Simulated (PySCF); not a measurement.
# Run report: CH4FGeO2, EPR calculation

The run: EPR calculation of CH4FGeO2, multiplicity 2. Method and program: UKS BHandHLYP, IGLO-III on C F O, def2-TZVP-core on Ge, pcH-1 on H, non-relativistic, mean-field spin-orbit, GIAO (PySCF 2.14.0).

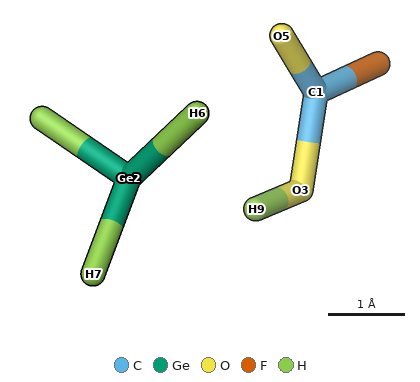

**Figure 1.** The structure as given in the input (stick view, seen at a tilt; atoms are numbered from 1 in the order of the input). Sticks mark near contacts. Bond lengths as drawn: C–F 1.32 Å, C–O 1.19 to 1.32 Å, Ge–H 1.54 Å and H–O 0.98 Å.

Results in brief:

```json
{"quantity": "outcome", "value": "converged"}
{"quantity": "total energy", "value": "−2367.747216 hartree"}
{"quantity": "⟨S²⟩", "value": "0.752"}
{"quantity": "isotropic g", "value": "2.0121"}
{"quantity": "hardware", "value": "1 CPU thread, shared host"}
{"quantity": "wall time", "value": "1.7 min"}
{"quantity": "peak memory", "value": "1.2 GiB"}
```

Input:
```
{"job": {"kind": "epr", "xc": "BHandHLYP"}, "charge": 0, "multiplicity": 2}
C      0.370508    -0.121885    -1.957909
Ge    -0.475804     0.014319     1.875349
O      1.235961     0.661764    -1.348234
F      0.672620    -0.180764    -3.243737
O     -0.550220    -0.707716    -1.484990
H     -1.907083     0.231535     1.364310
H     -0.166539     0.857205     3.127168
H     -0.119157    -1.468971     2.063042
H      0.983563     0.693080    -0.403665
```

The first line tells a small driver script what to run in PySCF; the rest is the geometry in Å.

Command:
```bash
OMP_NUM_THREADS=1 python <driver script> task.json out
```

Log:
```
UKS, coarse grid
  cycle   1  E = -2367.53029098  |g| = 1.26e+00
  cycle   2  E = -2367.43111401  |g| = 1.07e+00
  cycle   3  E = -2367.71866553  |g| = 2.96e-01
  cycle   4  E = -2367.74384842  |g| = 1.10e-01
  cycle   5  E = -2367.74714875  |g| = 1.15e-02
  cycle   6  E = -2367.74719984  |g| = 4.74e-03
  cycle   7  E = -2367.74720683  |g| = 1.23e-03
  cycle   8  E = -2367.74720890  |g| = 3.89e-04
UKS, final grid
  cycle   1  E = -2367.74721582  |g| = 2.49e-04
  cycle   2  E = -2367.74721583  |g| = 2.72e-04
  cycle   3  E = -2367.74721585  |g| = 4.83e-05
  cycle   4  E = -2367.74721586  |g| = 3.53e-05
  cycle   5  E = -2367.74721586  |g| = 1.47e-05
E = -2367.74721586 Eh   <S^2> = 0.7518 (exact 0.7500)
g shifts (ppm)      1          2          3
  rmc          -140       -140       -140
  gc              0         66         66
  oz_so        -206      14910      15048
  total        -346      14836      14974
hyperfine (MHz)  atom isotope    a_iso     a_fc   dipolar eigenvalues
    0   13C      -1.35      -1.35     -0.74     -0.18      0.92
    1  73Ge    -166.40    -169.63    -67.63     33.67     33.96
    2   17O     -12.57     -12.58     -8.16      3.91      4.25
    3   19F      17.64      17.65     -4.97     -4.69      9.66
    4   17O      -5.91      -5.93     -2.94      1.45      1.49
    5    1H      40.95      40.82     -8.41      2.01      6.39
    6    1H      55.40      55.26     -8.41      2.27      6.13
    7    1H      44.55      44.41     -8.44      2.13      6.31
    8    1H     -13.00     -12.98    -11.41    -10.92     22.33
```

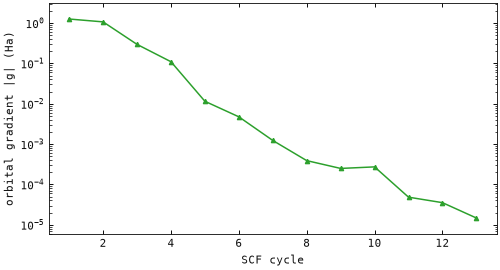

**Figure 2.** Convergence of the self-consistent field: orbital gradient |g| against the SCF cycle. All cycles printed in the log are drawn one after another.

Hardware: one thread of Arm Neoverse V1. The machine was shared with other jobs.
